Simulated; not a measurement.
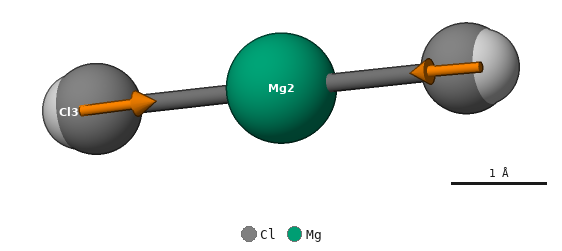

A relaxation of MgCl2. The starting structure is drawn faded, the final one solid; orange arrows show the displacements, 5 times their true length. The two geometries are superimposed by the best rigid fit.

The picture is a ball-and-stick view, seen at a tilt.

The run prepares the start of a later molecular dynamics calculation, from a guessed geometry.

All numbers below come from UKS r2SCAN-D4/6-31G*. Set-up: collinear spin; force threshold 0.02 eV/Å; at most 40 steps.

**Atoms of which element are displaced furthest, and by how much?**

Chlorine: up to 0.18 Å, against 0.01 Å for magnesium.

**What happened in the run?**

A Cl atom moves most after the best rigid fit: 0.18 Å. By element the largest moves are Cl 0.18 Å, Mg 0.01 Å. Among the contacts that change: Cl–Mg 2.380 → 2.189 Å, Cl–Mg 2.349 → 2.189 Å. Over 3 geometry steps the energy falls by 7.48 kcal/mol. The largest force component goes from 1.7 to 0.0039 eV/Å.

Cost: the r2SCAN-D4/6-31G* relaxation behind this (3 atoms in its input) took 28 s on one thread (processor not recorded). Command: `dft run input.yaml --threads 1 --pin off --max-ram 2048MiB --backend cpu --events-out ev --progress --plain --runs-dir out`. The program was a development build.
